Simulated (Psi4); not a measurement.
**Run report: CH4ClFOSi, single-point calculation**

The run: single-point calculation of CH4ClFOSi. Method and program: PBE/def2-TZVPD, RKS (Psi4 1.11).

The geometry comes from this level: PBE0-D4/def2-TZVP.

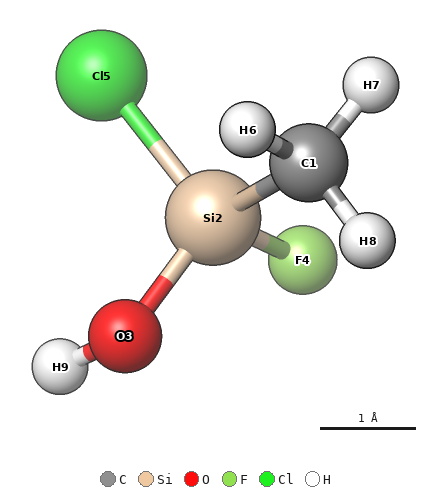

**Figure 1.** The structure as given in the input (ball-and-stick view, seen at a tilt; atoms are numbered from 1 in the order of the input).

## Input file (job.in)
```
memory 1600 MB

molecule {
  0 1
  C     -1.142400    -0.178600     0.512200
  Si     0.561300     0.218400    -0.038000
  O      1.048100    -0.886600    -1.122500
  F      1.553300     0.230300     1.206200
  Cl     0.689400     2.097500    -0.845100
  H     -1.833600    -0.141900    -0.331500
  H     -1.476300     0.534700     1.267700
  H     -1.171800    -1.182300     0.942400
  H      1.860700    -0.738000    -1.608600
  units angstrom
  symmetry c1
}

set basis def2-TZVPD
set puream true
set scf_type df
set dft_radial_points 99
set dft_spherical_points 590
set df_basis_scf cc-pvdz-jkfit

e_tot, wfn = energy("pbe", return_wfn=True)
print_variables()
```

Hardware: 1 thread of Intel Xeon @ 2.50GHz (Skylake/Cascade Lake), 12 GiB of memory available, shared host.

Launched with:
```bash
psi4 -i job.in -o job.out -n 1
```

## Log
```
Psi4 1.11 release

   => Loading Basis Set <=

    Name: DEF2-TZVPD
    Role: ORBITAL
    Keyword: BASIS

         ---------------------------------------------------------
                                   SCF
                              RKS Reference
                        1 Threads,   1525 MiB Core
         ---------------------------------------------------------

  ==> Geometry <==

    Molecular point group: c1
    Full point group: C1

    Geometry (in Angstrom), charge = 0, multiplicity = 1:

       Center              X                  Y                   Z               Mass
    ------------   -----------------  -----------------  -----------------  -----------------
         C           -1.754270783082    -0.757425020602     0.680973700026    12.000000000000
         SI          -0.050570783082    -0.360425020602     0.130773700026    27.976926534650
         O            0.436229216918    -1.465425020602    -0.953726299974    15.994914619570
         F            0.941429216918    -0.348525020602     1.374973700026    18.998403162730
         CL           0.077529216918     1.518674979398    -0.676326299974    34.968852682000
         H           -2.445470783082    -0.720725020602    -0.162726299974     1.007825032230
         H           -2.088170783082    -0.044125020602     1.436473700026     1.007825032230
         H           -1.783670783082    -1.761125020602     1.111173700026     1.007825032230
         H            1.248829216918    -1.316825020602    -1.439826299974     1.007825032230

  Running in c1 symmetry.

  Rotational constants: A =      0.12403  B =      0.07955  C =      0.07694 [cm^-1]
  Rotational constants: A =   3718.19502  B =   2384.84104  C =   2306.69247 [MHz]
  Nuclear repulsion =  314.042008039102086

  Charge       = 0
  Multiplicity = 1
  Electrons    = 58
  Nalpha       = 29
  Nbeta        = 29

  ==> Algorithm <==

  SCF Algorithm Type is DF.
  DIIS enabled.
  MOM disabled.
  Fractional occupation disabled.
  Guess Type is SAD.
  Energy threshold   = 1.00e-06
  Density threshold  = 1.00e-06
  Integral threshold = 1.00e-12

  ==> Primary Basis <==

  Basis Set: DEF2-TZVPD
    Blend: DEF2-TZVPD
    Number of shells: 92
    Number of basis functions: 242
    Number of Cartesian functions: 272
    Spherical Harmonics?: true
    Max angular momentum: 3

  ==> DFT Potential <==

   => LibXC <=

    Version 7.1.2

   => Composite Functional: PBE <=

    PBE GGA Exchange-Correlation Functional

    Deriv               =              1
    GGA                 =           TRUE
    Meta                =          FALSE

    Exchange Hybrid     =          FALSE
    MP2 Hybrid          =          FALSE

   => Exchange Functionals <=

    1.0000     XC_GGA_X_PBE

   => Correlation Functionals <=

    1.0000     XC_GGA_C_PBE

   => LibXC Density Thresholds  <==

    XC_GGA_C_PBE:  1.00E-12
    XC_GGA_X_PBE:  1.00E-15

   => Molecular Quadrature <=

    Radial Scheme          =       TREUTLER
    Pruning Scheme         =           NONE
    Nuclear Scheme         =       TREUTLER

    Blocking Scheme        =         OCTREE
    BS radius alpha        =              1
    Pruning alpha          =              1
    Radial Points          =             99
    Spherical Points       =            590
    Total Points           =         500878
    Total Blocks           =           3549
    Max Points             =            256
    Max Functions          =            234
    Weights Tolerance      =       1.00E-15

   => Loading Basis Set <=

    Name: CC-PVDZ-JKFIT
    Role: JKFIT
    Keyword: DF_BASIS_SCF

  ==> Integral Setup <==

  DFHelper Memory: AOs need 0.236 GiB; user supplied 0.236 GiB.
  SCF_SUBTYPE=INCORE selected. In-core MEM_DF algorithm will be used.
  Using in-core AOs.

  ==> MemDFJK: Density-Fitted J/K Matrices <==

    J tasked:                   Yes
    K tasked:                    No
    wK tasked:                   No
    Memory [MiB]:               241
    Algorithm:                 Core
    Schwarz Cutoff:           1E-12
    Mask sparsity (%):       2.2983
    Fitting Condition:        1E-10

   => Auxiliary Basis Set <=

  Basis Set: CC-PVDZ-JKFIT
    Blend: CC-PVDZ-JKFIT
    Number of shells: 180
    Number of basis functions: 526
    Number of Cartesian functions: 603
    Spherical Harmonics?: true
    Max angular momentum: 3

  Cached 33.3% of DFT collocation blocks in 0.862 [GiB].

  Minimum eigenvalue in the overlap matrix is 3.2741592996E-05.
  Reciprocal condition number of the overlap matrix is 2.9152881861E-06.
    Using symmetric orthogonalization.

  ==> Pre-Iterations <==

  SCF Guess: Superposition of Atomic Densities via on-the-fly atomic UHF (no occupation information).

   -------------------------
    Irrep   Nso     Nmo
   -------------------------
     A        242     242
   -------------------------
    Total     242     242
   -------------------------

  ==> Iterations <==

                           Total Energy        Delta E     RMS |[F,P]|

   @DF-RKS iter SAD:  -964.53647682727956   -9.64536e+02   0.00000e+00
   @DF-RKS iter   1:  -964.41252636233253    1.23950e-01   5.15173e-03 DIIS/ADIIS
   @DF-RKS iter   2:  -962.90156686472324    1.51096e+00   8.68774e-03 DIIS/ADIIS
   @DF-RKS iter   3:  -964.94297604341011   -2.04141e+00   1.82330e-03 DIIS/ADIIS
   @DF-RKS iter   4:  -965.00586901638269   -6.28930e-02   7.97780e-04 DIIS/ADIIS
   @DF-RKS iter   5:  -965.02008425016868   -1.42152e-02   2.16050e-04 DIIS/ADIIS
   @DF-RKS iter   6:  -965.02093050749397   -8.46257e-04   8.74187e-05 DIIS
   @DF-RKS iter   7:  -965.02107396980284   -1.43462e-04   2.33753e-05 DIIS
   @DF-RKS iter   8:  -965.02108453769404   -1.05679e-05   7.02013e-06 DIIS
   @DF-RKS iter   9:  -965.02108562597380   -1.08828e-06   1.86062e-06 DIIS
   @DF-RKS iter  10:  -965.02108571970678   -9.37330e-08   4.84311e-07 DIIS
  Energy and wave function converged.

  ==> Post-Iterations <==

   Electrons on quadrature grid:
      Ntotal   =   57.9999985848 ; deviation = -1.415e-06

    Orbital Energies [Eh]
    ---------------------

    Doubly Occupied:

       1A   -100.657460     2A    -65.469727     3A    -24.254905
       4A    -18.774752     5A     -9.885255     6A     -9.173295
       7A     -6.993299     8A     -6.987930     9A     -6.987730
      10A     -5.109198    11A     -3.521300    12A     -3.520369
      13A     -3.517071    14A     -1.093972    15A     -0.943545
      16A     -0.758790    17A     -0.654784    18A     -0.524418
      19A     -0.464169    20A     -0.414526    21A     -0.400299
      22A     -0.379908    23A     -0.376095    24A     -0.373976
      25A     -0.340489    26A     -0.317617    27A     -0.313755
      28A     -0.292259    29A     -0.287218

    Virtual:

      30A     -0.032327    31A     -0.001975    32A      0.013143
      33A      0.022746    34A      0.031259    35A      0.035946
      36A      0.045847    37A      0.052228    38A      0.059946
      39A      0.062284    40A      0.067848    41A      0.072899
      42A      0.079432    43A      0.090891    44A      0.100655
      45A      0.106343    46A      0.111661    47A      0.126987
      48A      0.134692    49A      0.144151    50A      0.160409
      51A      0.170816    52A      0.178714    53A      0.184026
      54A      0.190834    55A      0.211060    56A      0.214313
      57A      0.222676    58A      0.226243    59A      0.227314
      60A      0.237068    61A      0.242924    62A      0.251383
      63A      0.258960    64A      0.262678    65A      0.267932
      66A      0.277362    67A      0.284353    68A      0.300658
      69A      0.304488    70A      0.313214    71A      0.328735
      72A      0.335387    73A      0.343111    74A      0.351709
      75A      0.361503    76A      0.371143    77A      0.386188
      78A      0.389913    79A      0.398958    80A      0.408292
      81A      0.418256    82A      0.426780    83A      0.435486
      84A      0.465027    85A      0.476796    86A      0.490651
      87A      0.501307    88A      0.504548    89A      0.526726
      90A      0.545711    91A      0.550888    92A      0.567845
      93A      0.585970    94A      0.587977    95A      0.599627
      96A      0.613684    97A      0.626008    98A      0.631877
      99A      0.639404   100A      0.640759   101A      0.645614
     102A      0.649507   103A      0.668889   104A      0.675566
     105A      0.687114   106A      0.695910   107A      0.705711
     108A      0.727548   109A      0.755782   110A      0.767955
     111A      0.772624   112A      0.797253   113A      0.817647
     114A      0.848252   115A      0.856675   116A      0.889277
     117A      0.916153   118A      0.969086   119A      0.970275
     120A      1.007380   121A      1.023435   122A      1.055467
     123A      1.059933   124A      1.072028   125A      1.098080
     126A      1.179795   127A      1.184211   128A      1.219280
     129A      1.237707   130A      1.272392   131A      1.283121
     132A      1.315075   133A      1.323409   134A      1.341185
     135A      1.380236   136A      1.420856   137A      1.457713
     138A      1.509250   139A      1.535677   140A      1.541299
     141A      1.608869   142A      1.673197   143A      1.703280
     144A      1.717764   145A      1.732801   146A      1.751949
     147A      1.776728   148A      1.820055   149A      1.831358
     150A      1.863721   151A      1.897033   152A      1.904956
     153A      1.910378   154A      1.925327   155A      1.961689
     156A      1.977984   157A      2.005694   158A      2.012112
     159A      2.017384   160A      2.054903   161A      2.072539
     162A      2.110845   163A      2.164261   164A      2.185193
     165A      2.211731   166A      2.255212   167A      2.261013
     168A      2.310691   169A      2.349416   170A      2.359320
     171A      2.383209   172A      2.404451   173A      2.414419
     174A      2.428095   175A      2.431323   176A      2.484862
     177A      2.520070   178A      2.572943   179A      2.576517
     180A      2.594774   181A      2.658307   182A      2.692390
     183A      2.727371   184A      2.749269   185A      2.820169
     186A      2.844545   187A      2.872234   188A      2.976623
     189A      3.057894   190A      3.123606   191A      3.139417
     192A      3.253792   193A      3.269337   194A      3.288077
     195A      3.301159   196A      3.418376   197A      3.462045
     198A      3.537387   199A      3.573475   200A      3.601331
     201A      3.631160   202A      3.794910   203A      3.875022
     204A      4.244962   205A      4.269035   206A      4.284109
     207A      4.443122   208A      5.037406   209A      5.066482
     210A      5.140923   211A      5.157371   212A      5.313369
     213A      5.355377   214A      6.137919   215A      6.287419
     216A      6.353246   217A      6.380012   218A      6.442942
     219A      6.487085   220A      6.603087   221A      6.729068
     222A      6.730578   223A      6.773895   224A      6.782944
     225A      6.797439   226A      6.874394   227A      6.918030
     228A      6.976427   229A      7.198685   230A      8.347174
     231A      8.355113   232A      8.477556   233A      8.488091
     234A      8.711962   235A     10.719643   236A     10.742998
     237A     11.007359   238A     12.038672   239A     22.138722
     240A     25.363486   241A     43.485295   242A     56.820680

    Final Occupation by Irrep:
              A
    DOCC [    29 ]
    NA   [    29 ]
    NB   [    29 ]

  @DF-RKS Final Energy:  -965.02108571970678

   => Energetics <=

    Nuclear Repulsion Energy =            314.0420080391020861
    One-Electron Energy =               -1959.5064747259732485
    Two-Electron Energy =                 755.1878817960248398
    DFT Exchange-Correlation Energy =     -74.7445008288604384
    Empirical Dispersion Energy =           0.0000000000000000
    VV10 Nonlocal Energy =                  0.0000000000000000
    Total Energy =                       -965.0210857197067753

Computation Completed

Properties will be evaluated at   0.000000,   0.000000,   0.000000 [a0]

Properties computed using the SCF density matrix

 Multipole Moments:

 ------------------------------------------------------------------------------------
     Multipole            Electronic (a.u.)      Nuclear  (a.u.)        Total (a.u.)
 ------------------------------------------------------------------------------------

 L = 1.  Multiply by 2.5417464519 to convert [e a0] to [Debye]
 Dipole X            :          5.4681659           -5.7096288           -0.2414629
 Dipole Y            :          4.3678897           -4.6788697           -0.3109800
 Dipole Z            :         -0.4148838            0.2063101           -0.2085737
 Magnitude           :                                                    0.4455512

 ------------------------------------------------------------------------------------

	total time  =         81 seconds =       1.35 minutes

  Variable Map:
  ----------------------------------------------------------------------------
  "CURRENT ENERGY"              =>    -965.021085719707
  "CURRENT REFERENCE ENERGY"    =>    -965.021085719707
  "DD SOLVATION ENERGY"         =>       0.000000000000
  "DFT FUNCTIONAL TOTAL ENERGY" =>    -965.021085719707
  "DFT TOTAL ENERGY"            =>    -965.021085719707
  "DFT VV10 ENERGY"             =>       0.000000000000
  "DFT XC ENERGY"               =>     -74.744500828860
  "GRID ELECTRONS ALPHA"        =>      28.999999292413
  "GRID ELECTRONS BETA"         =>      28.999999292413
  "GRID ELECTRONS TOTAL"        =>      57.999998584827
  "NUCLEAR REPULSION ENERGY"    =>     314.042008039102
  "ONE-ELECTRON ENERGY"         =>   -1959.506474725973
  "PCM POLARIZATION ENERGY"     =>       0.000000000000
  "PE ENERGY"                   =>       0.000000000000
  "SCF ITERATION ENERGY"        =>    -965.021085719707
  "SCF ITERATIONS"              =>      10.000000000000
  "SCF TOTAL ENERGY"            =>    -965.021085719707
  "TWO-ELECTRON ENERGY"         =>     755.187881796025
  "XC GRID RADIAL POINTS"       =>      99.000000000000
  "XC GRID SPHERICAL POINTS"    =>     590.000000000000
  "XC GRID TOTAL POINTS"        =>  500878.000000000000

  Array Variable Map:
  ----------------------------------------------------------------------------
  "CURRENT DIPOLE"              =>      -0.241462888845 ... -0.208573671539 1 by 3
  "SCF DIPOLE"                  =>      -0.241462888845 ... -0.208573671539 1 by 3
  "SCF TOTAL ENERGIES"          =>    -964.536476827280 ... -965.021085719707 1 by 11

    Psi4 run time: 0:01:21.24
```

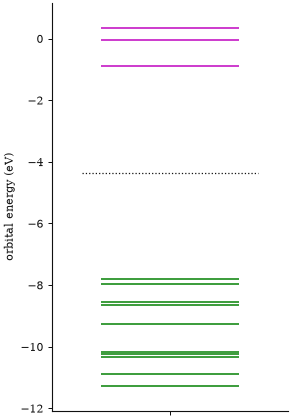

**Figure 2.** Orbital energies near the frontier; the dotted line parts filled from empty levels, and levels within 0.02 eV of each other stand side by side. Highest filled −7.82 eV, lowest empty −0.88 eV, 6.94 eV apart.

## Results in brief

- outcome: converged
- total energy: −965.021086 hartree
- basis functions: 242
- HOMO: −7.82 eV
- LUMO: −0.88 eV
- dipole moment: 1.13 D
- wall time: 83 s
- peak memory: 1.4 GiB
